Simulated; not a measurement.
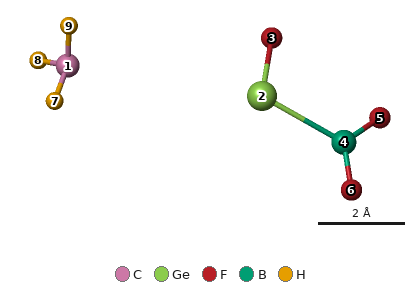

Fig. 1: The structure as given in the input (ball-and-stick view, seen at a tilt; atoms are numbered from 1 in the order of the input). Sticks mark near contacts. Bond lengths as drawn: B–F 1.27 to 1.28 Å, B–Ge 2.23 Å, C–H 1.09 to 1.10 Å and F–Ge 1.73 Å.

CH₃BF₃Ge (charge +1): geometry relaxation (part 1 of 2)

CH₃BF₃Ge, charge +1, computed with BCCD/STO-6G, RHF, sfX2C.

A bond length was changed on purpose from its optimised value. The run did not end well.

Output
```
The last accepted step is kept in runs//last_step.txt (removed where the run ends without a failure and the disk answers)
Functional definition: HF
  name "HF"
  exchange = exact_x
  correlation = 0
701 factors; integrals over basis functions are off by at most 3.4e-3 eV
mean field evaluation 1: about -66494.3678 eV, gradient 3.8e1 eV
mean field evaluation 2: about -66471.2250 eV, gradient 7.3e1 eV
mean field evaluation 4: about -66500.4549 eV, gradient 8.2e0 eV
mean field evaluation 8: about -66501.1622 eV, gradient 3.8e-1 eV
mean field evaluation 16: about -66500.9572 eV, gradient 2.1e0 eV
mean field -66501.16370013 eV, -2443.8726898720 hartree, gradient 1.6e-6 eV, S^2 0.000000; 0 other end points of the search recorded, 0 dependent functions left out; unrestricted orbitals would lower it
unrestricted determinant -66504.96689733 eV, -2444.0124547914 hartree, S^2 1.0262
14 core orbitals not correlated: weight in the atoms' cores, before any rotation towards them, 1.000 or more for the frozen orbitals, at most 0.000 for the correlated occupied ones
reference -66501.16370013 eV, -2443.8726898720 hartree; 22, 22 occupied and 10, 10 virtual orbitals, 701 factors
second order -6.70050617 eV of doubles, -0.00000000 eV of singles
cycle   1  -6.20097037 eV  change    -1.3e0 eV  update   2.4e-1
cycle   2  -7.38369060 eV  change    -1.2e0 eV  update   1.5e-1
cycle   3  -7.80081151 eV  change   -4.2e-1 eV  update   1.6e-1
cycle   4  -8.40205918 eV  change   -6.0e-1 eV  update   1.0e-1
cycle   5  -8.59935994 eV  change   -2.0e-1 eV  update   9.6e-2
cycle   6  -8.92105196 eV  change   -3.2e-1 eV  update   5.9e-2
cycle   7  -9.00548283 eV  change   -8.4e-2 eV  update   5.3e-2
cycle   8  -9.13867268 eV  change   -1.3e-1 eV  update   3.3e-2
cycle   9  -9.38042939 eV  change   -2.4e-1 eV  update   2.6e-2
cycle  10  -9.36293774 eV  change    1.7e-2 eV  update   7.1e-3
cycle  11  -9.34157528 eV  change    2.1e-2 eV  update   4.6e-3
cycle  12  -9.38303908 eV  change   -4.1e-2 eV  update   3.4e-3
cycle  13  -9.37387465 eV  change    9.2e-3 eV  update   2.3e-3
cycle  14  -9.36227508 eV  change    1.2e-2 eV  update   1.3e-3
cycle  15  -9.36726315 eV  change   -5.0e-3 eV  update   4.1e-4
cycle  16  -9.36461958 eV  change    2.6e-3 eV  update   2.9e-4
cycle  17  -9.36461889 eV  change    6.9e-7 eV  update   5.6e-5
cycle  18  -9.36452069 eV  change    9.8e-5 eV  update   2.9e-5
cycle  19  -9.36450043 eV  change    2.0e-5 eV  update   1.5e-5
cycle  20  -9.36451573 eV  change   -1.5e-5 eV  update   6.6e-6
cycle  21  -9.36451034 eV  change    5.4e-6 eV  update   4.1e-6
cycle  22  -9.36450758 eV  change    2.8e-6 eV  update   1.5e-6
cycle  23  -9.36450801 eV  change   -4.3e-7 eV  update   7.7e-7
cycle  24  -9.36451100 eV  change   -3.0e-6 eV  update   4.7e-7
WARN: these amplitudes may be one of several solutions (largest doubles amplitude 0.90, level shift 5.67 eV)
the calculation of the forces begins
relax step   1: F+E_penalty+E_count = -66510.52821113 eV  Δ(F+E_penalty+E_count) = +0.000e0 eV  max|allowed force component| = 2.889e0 eV/Å  Δτ_max = 0.0000 Å  (51 SCF iters, accepted)
these checks for a lower state are left out or cut short: starts, cluster_reference, orbital_swaps, neighbouring_geometries, increment
701 factors; integrals over basis functions are off by at most 3.6e-3 eV
mean field evaluation 32: about -66501.3106 eV, gradient 7.4e0 eV
mean field -66501.72752238 eV, -2443.8934099574 hartree, gradient 2.4e-6 eV, S^2 0.000000; 0 other end points of the search recorded, 0 dependent functions left out; unrestricted orbitals would lower it
[... from here on the field's lines of each further geometry are left out, up to the last ...]
WARN: these amplitudes may be one of several solutions (largest doubles amplitude 0.91, level shift 5.77 eV)
relax step   2: F+E_penalty+E_count = -66510.82089576 eV  Δ(F+E_penalty+E_count) = -2.927e-1 eV  max|allowed force component| = 2.178e0 eV/Å  Δτ_max = 0.1949 Å  (38 SCF iters, accepted)
WARN: these amplitudes may be one of several solutions (largest doubles amplitude 0.92, level shift 6.48 eV)
relax step   3: F+E_penalty+E_count = -66510.87957618 eV  Δ(F+E_penalty+E_count) = -5.868e-2 eV  max|allowed force component| = 1.909e0 eV/Å  Δτ_max = 0.0686 Å  (35 SCF iters, accepted)
relax step  46: F+E_penalty+E_count = -66515.48650313 eV  Δ(F+E_penalty+E_count) = -2.174e-3 eV  max|allowed force component| = 2.717e-2 eV/Å  Δτ_max = 0.0712 Å  (34 SCF iters, accepted)
relax step  47: F+E_penalty+E_count = -66515.48702452 eV  Δ(F+E_penalty+E_count) = -5.214e-4 eV  max|allowed force component| = 1.238e-1 eV/Å  Δτ_max = 0.0754 Å  (34 SCF iters, accepted)
relax step  48: F+E_penalty+E_count = -66515.48826122 eV  Δ(F+E_penalty+E_count) = -1.237e-3 eV  max|allowed force component| = 1.013e-1 eV/Å  Δτ_max = 0.0305 Å  (30 SCF iters, accepted)
relax step  49: F+E_penalty+E_count = -66515.48860458 eV  Δ(F+E_penalty+E_count) = -3.434e-4 eV  max|allowed force component| = 1.086e-1 eV/Å  Δτ_max = 0.0386 Å  (30 SCF iters, accepted)
relax step  50: F+E_penalty+E_count = -66515.48932420 eV  Δ(F+E_penalty+E_count) = -7.196e-4 eV  max|allowed force component| = 8.552e-2 eV/Å  Δτ_max = 0.0355 Å  (29 SCF iters, accepted)
14 core orbitals not correlated: weight in the atoms' cores, before any rotation towards them, 1.000 or more for the frozen orbitals, at most 0.000 for the correlated occupied ones
reference -66509.14313861 eV, -2444.1659288276 hartree; 22, 22 occupied and 10, 10 virtual orbitals, 701 factors
second order -5.42474525 eV of doubles, -0.00000000 eV of singles
cycle   1  -5.75401614 eV  change   -3.3e-1 eV  update   1.4e-1
cycle   2  -6.26563204 eV  change   -5.1e-1 eV  update   4.9e-2
cycle   3  -6.35407352 eV  change   -8.8e-2 eV  update   2.9e-2
cycle   4  -6.35548808 eV  change   -1.4e-3 eV  update   8.4e-3
cycle   5  -6.35176282 eV  change    3.7e-3 eV  update   4.6e-3
cycle   6  -6.34993598 eV  change    1.8e-3 eV  update   1.8e-3
cycle   7  -6.34794790 eV  change    2.0e-3 eV  update   6.8e-4
cycle   8  -6.34763327 eV  change    3.1e-4 eV  update   2.4e-4
cycle   9  -6.34791913 eV  change   -2.9e-4 eV  update   8.2e-5
cycle  10  -6.34802421 eV  change   -1.1e-4 eV  update   3.0e-5
cycle  11  -6.34801649 eV  change    7.7e-6 eV  update   1.2e-5
cycle  12  -6.34802890 eV  change   -1.2e-5 eV  update   5.6e-6
the calculation of the forces begins
relax step  51: F+E_penalty+E_count = -66515.49116751 eV  Δ(F+E_penalty+E_count) = -1.843e-3 eV  max|allowed force component| = 2.576e-2 eV/Å  Δτ_max = 0.0522 Å  (34 SCF iters, accepted)
these checks for a lower state are left out or cut short: starts, cluster_reference, orbital_swaps, neighbouring_geometries, increment
701 factors; integrals over basis functions are off by at most 3.4e-3 eV
mean field -66509.13337842 eV, -2444.1655701473 hartree, gradient 1.3e-6 eV, S^2 0.000000; 0 other end points of the search recorded, 0 dependent functions left out
14 core orbitals not correlated: weight in the atoms' cores, before any rotation towards them, 1.000 or more for the frozen orbitals, at most 0.000 for the correlated occupied ones
reference -66509.13337842 eV, -2444.1655701473 hartree; 22, 22 occupied and 10, 10 virtual orbitals, 701 factors
second order -5.43150025 eV of doubles, -0.00000000 eV of singles
cycle   1  -5.76104809 eV  change   -3.3e-1 eV  update   1.4e-1
cycle   2  -6.27537207 eV  change   -5.1e-1 eV  update   5.0e-2
cycle   3  -6.36408026 eV  change   -8.9e-2 eV  update   2.9e-2
cycle   4  -6.36532658 eV  change   -1.2e-3 eV  update   8.4e-3
cycle   5  -6.36155277 eV  change    3.8e-3 eV  update   4.7e-3
cycle   6  -6.35973129 eV  change    1.8e-3 eV  update   1.8e-3
cycle   7  -6.35772513 eV  change    2.0e-3 eV  update   6.8e-4
cycle   8  -6.35740215 eV  change    3.2e-4 eV  update   2.4e-4
cycle   9  -6.35769496 eV  change   -2.9e-4 eV  update   8.3e-5
cycle  10  -6.35780185 eV  change   -1.1e-4 eV  update   3.1e-5
cycle  11  -6.35779408 eV  change    7.8e-6 eV  update   1.2e-5
cycle  12  -6.35780694 eV  change   -1.3e-5 eV  update   5.7e-6
the calculation of the forces begins
relax step  52: F+E_penalty+E_count = -66515.49118536 eV  Δ(F+E_penalty+E_count) = -1.785e-5 eV  max|allowed force component| = 2.007e-1 eV/Å  Δτ_max = 0.0826 Å  (34 SCF iters, accepted)
```

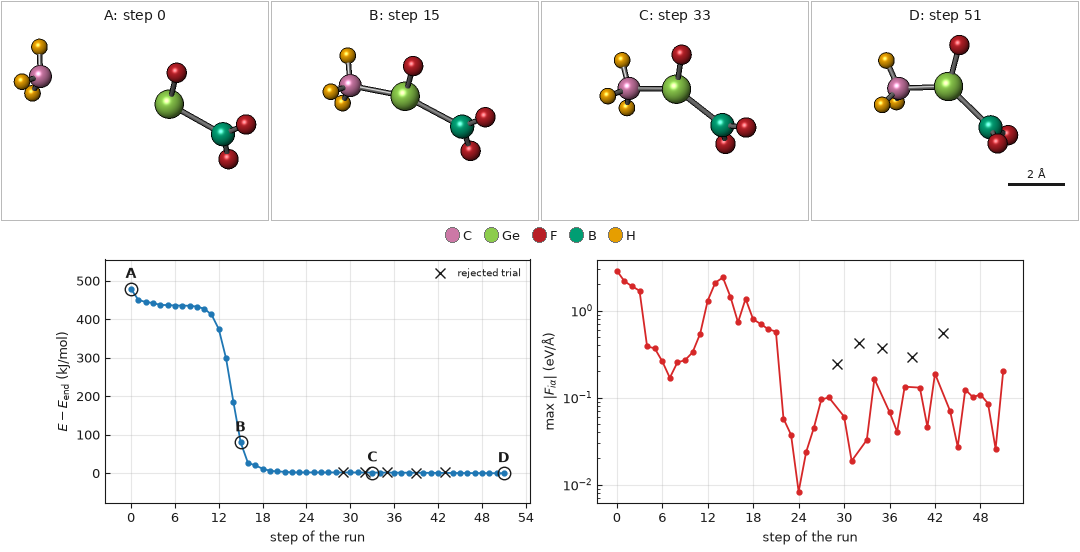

Fig. 2: Frames of the relaxation (ball-and-stick view, seen at a tilt) above the curves, on which the letters mark them (the first geometry is step 0 here and step 1 in the log).

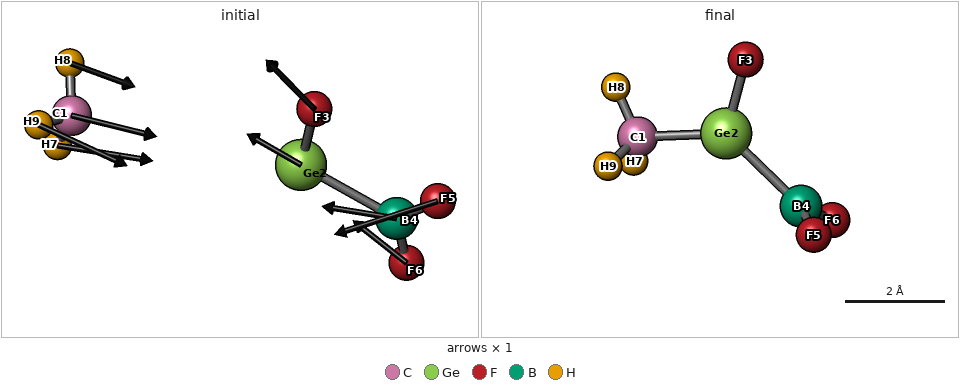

Fig. 3: Before (left) and after (right) the relaxation, at one scale (ball-and-stick view, seen at a tilt). The black arrows give the displacements, at true length. The run was cut off at its time limit before the relaxation converged, so the last structure is only a point on the way. The energy falls by 478.9 kJ/mol in 51 geometry steps. Largest force component: 2.9 eV/Å at the start, 0.2 eV/Å at the end. The line search rejected the trial steps at points 29, 32, 35, 39, 43 (counted from 0) and went back. The atom that moves furthest after the best rigid fit is F5 (2.23 Å). By element the largest moves are F 2.23 Å, H 2.05 Å, C 1.89 Å, B 1.58 Å, Ge 1.34 Å. Among the contacts that change: C1–Ge2 5.009 → 1.891 Å, Ge2–B4 2.228 → 2.124 Å, Ge2–F3 1.729 → 1.639 Å, B4–F5 1.274 → 1.300 Å. New bonds form: C1–Ge2 (5.01 → 1.89 Å). Among the angles that change: F3–Ge2–B4 101.3° → 117.1°, H7–C1–H9 110.7° → 107.3°, Ge2–B4–F5 115.3° → 118.7°. (Atoms are counted from 1 in the order of the input.)

```
these checks for a lower state are left out or cut short: starts, cluster_reference, orbital_swaps, neighbouring_geometries, increment
```

Trajectory as extended XYZ (Å, eV, eV/Å), 23 of the 52 frames kept, from step=1 to step=52
```
9
Properties=species:S:1:pos:R:3:forces:R:3 step=1 energy=-66510.52821
C    -4.7609   -0.8851   -0.0485   -1.6146   0.0691   0.0263
Ge    0.1280    0.2024   -0.0006    0.4420   2.8885  -0.0259
F     0.1652    1.9312   -0.0201   -0.3113  -2.7277   0.0263
B     2.3031   -0.2807    0.0292   -0.8025  -0.3948  -0.0263
F     3.0840    0.7247    0.0871    0.5775   1.0187   0.0565
F     2.6766   -1.5006   -0.0127    0.0683  -0.7909  -0.0309
H    -4.9366   -1.9614   -0.1037    0.5795  -0.6034  -0.0486
H    -5.1973   -0.3718   -0.9139    0.5282   0.2903  -0.5199
H    -5.1955   -0.4685    0.8683    0.5330   0.2501   0.5424
9
Properties=species:S:1:pos:R:3:forces:R:3 step=3 energy=-66510.87958
C    -4.9010   -0.8951   -0.0470   -0.1937  -0.0681  -0.0034
Ge    0.1692    0.2378   -0.0082   -0.2402   1.9095  -0.0537
F    -0.0367    1.9134   -0.0289    0.2163  -1.9057   0.0195
B     2.3047   -0.2867    0.0154   -0.0503   0.0385   0.1613
F     3.1344    0.7001    0.1048    0.0286  -0.0181  -0.0606
F     2.6187   -1.5353   -0.0069    0.0290  -0.0284  -0.0667
H    -4.8194   -2.0035   -0.1104   -0.0165   0.5439   0.0322
H    -5.1031   -0.3157   -0.9754    0.1139  -0.2613   0.4528
H    -5.1000   -0.4248    0.9418    0.1129  -0.2103  -0.4815
9
Properties=species:S:1:pos:R:3:forces:R:3 step=6 energy=-66510.96062
C    -4.7577   -0.8828   -0.0435    0.1029  -0.1494  -0.0279
Ge    0.0296    0.2892   -0.0323    0.0375  -0.0910  -0.0693
F    -0.1280    1.8955   -0.0277   -0.0280   0.0905  -0.0054
B     2.1548   -0.3039   -0.0046    0.0446  -0.0659   0.3694
F     3.0205    0.6488    0.1276   -0.0497  -0.0462  -0.1465
F     2.4274   -1.5651   -0.0026   -0.0272   0.1062  -0.1482
H    -4.6280   -1.9683   -0.1054    0.0176  -0.1390  -0.0085
H    -4.9327   -0.3086   -0.9548   -0.0491   0.1566  -0.2453
H    -4.9192   -0.4147    0.9284   -0.0487   0.1382   0.2817
9
Properties=species:S:1:pos:R:3:forces:R:3 step=8 energy=-66510.97538
C    -4.6550   -0.8604   -0.0565    0.0389   0.0043   0.0608
Ge   -0.0453    0.2490   -0.0076    0.0150  -0.1685   0.0318
F    -0.2427    1.8483   -0.0266   -0.0279   0.1691  -0.0035
B     2.0860   -0.3096    0.0450    0.0526  -0.0287  -0.1347
F     2.9470    0.6536    0.1057   -0.0534  -0.0244   0.0509
F     2.3754   -1.5643   -0.0273   -0.0184   0.0439   0.0543
H    -4.5470   -1.9519   -0.1040    0.0084  -0.0331   0.0067
H    -4.9189   -0.3069   -0.9668   -0.0108   0.0425  -0.0197
H    -4.7327   -0.3677    0.9234   -0.0044  -0.0051  -0.0465
9
Properties=species:S:1:pos:R:3:forces:R:3 step=10 energy=-66511.00246
C    -4.3903   -0.8085   -0.0514    0.0513   0.1135   0.2331
Ge   -0.2432    0.1902   -0.0287   -0.0170  -0.2690   0.0029
F    -0.4605    1.7840   -0.0475   -0.0485   0.2676  -0.0071
B     1.8945   -0.3363    0.0300    0.2193  -0.0567   0.0321
F     2.7474    0.6338    0.1394   -0.1879  -0.1213  -0.0250
F     2.2050   -1.5885   -0.0364   -0.0656   0.1551  -0.0053
H    -4.2920   -1.9014   -0.0995    0.0148  -0.0189  -0.0095
H    -4.6813   -0.2571   -0.9557    0.0058   0.0161  -0.0153
H    -4.5129   -0.3263    0.9348    0.0277  -0.0866  -0.2060
9
Properties=species:S:1:pos:R:3:forces:R:3 step=13 energy=-66511.60551
C    -3.8172   -0.6957   -0.0441    1.2642   0.5856   0.6388
Ge   -0.6679    0.0574   -0.0341   -1.3025  -0.5267   0.0370
F    -0.8672    1.6598   -0.0821   -0.0368   0.2327  -0.0137
B     1.4980   -0.3948    0.0414    0.2070  -0.0276  -0.1315
F     2.3276    0.6049    0.1507   -0.4332  -0.3789   0.0072
F     1.8656   -1.6340   -0.0651   -0.1267   0.3536   0.0792
H    -3.7930   -1.7972   -0.0926    0.0858  -0.0305  -0.0521
H    -4.1871   -0.1589   -0.9344    0.1207   0.0032  -0.0642
H    -4.0921   -0.2515    0.9454    0.2213  -0.2115  -0.5007
```

Timing: the run behind this (9 atoms in its input) was stopped at its time limit after 2.4 min of wall time on one thread of Intel Xeon 6975P-C (Granite Rapids). Launch command: `dft run molecule.yaml --threads 1 --pin off --max-ram 2610MiB --events-out events.jsonl --progress --plain --runs-dir runs`. The host was shared with other jobs. The program was a development build.
